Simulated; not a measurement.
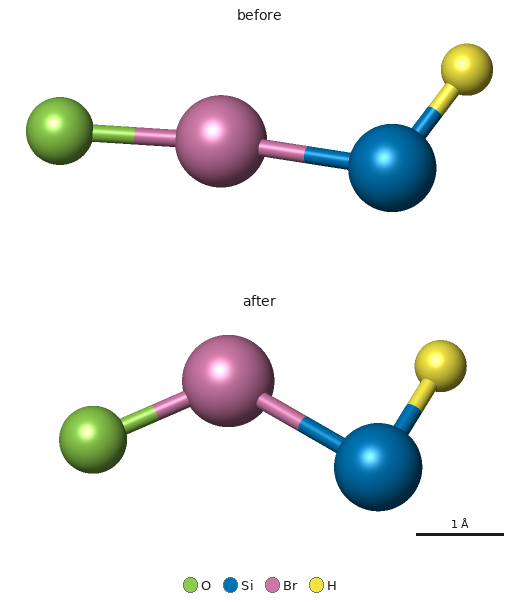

The structure of SiHOBr before (top) and after (bottom) a relaxation, at one scale.

Style: ball-and-stick. Shown at a tilt.

Level of theory: RKS PBE-D4/def2-SVP.

The input:
```yaml
crystal:
  periodic: [false, false, false]
  atoms:
    - {symbol: O, position_ang: [-3.320022, 1.724579, -0.345136]}
    - {symbol: Si, position_ang: [0.150675, -0.125246, 0.084372]}
    - {symbol: Br, position_ang: [-1.671163, 0.888197, -0.548431]}
    - {symbol: H, position_ang: [1.300562, 0.558427, -0.539642]}
basis:
  gaussian: {orbitals: def2-SVP}
hamiltonian: {xc: pbe, dispersion: d4}
relax: {f_tol: 0.03, max_steps: 250}
```

Run as
```bash
dft run in.yaml --threads 2 --pin off --events-out ev --progress --plain --max-ram 4352MiB
```

### What changed between the two?

After 7 accepted moves (8 points after the start) the energy has fallen by 1.746 eV. The largest force component goes from 3 to 0.016 eV/Å. The line search rejected the trial step at point 5 of the run, counted from 0. The atom that moves furthest after the best rigid fit is Br3 (0.55 Å). Largest moves by element: Br 0.55 Å, O 0.47 Å, H 0.37 Å, Si 0.29 Å. Among the contacts that change: O1–Br3 1.860 → 1.707 Å, Si2–Br3 2.179 → 2.305 Å, Si2–H4 1.476 → 1.557 Å. Bond angles that change, for instance: O1–Br3–Si2 156.7° → 117.5°, Br3–Si2–H4 108.3° → 77.6°. Among other motions, groups turn about Si2–Br3 by about 50°. Cost: 10 s on 2 threads of Arm Neoverse V2, on a shared host.
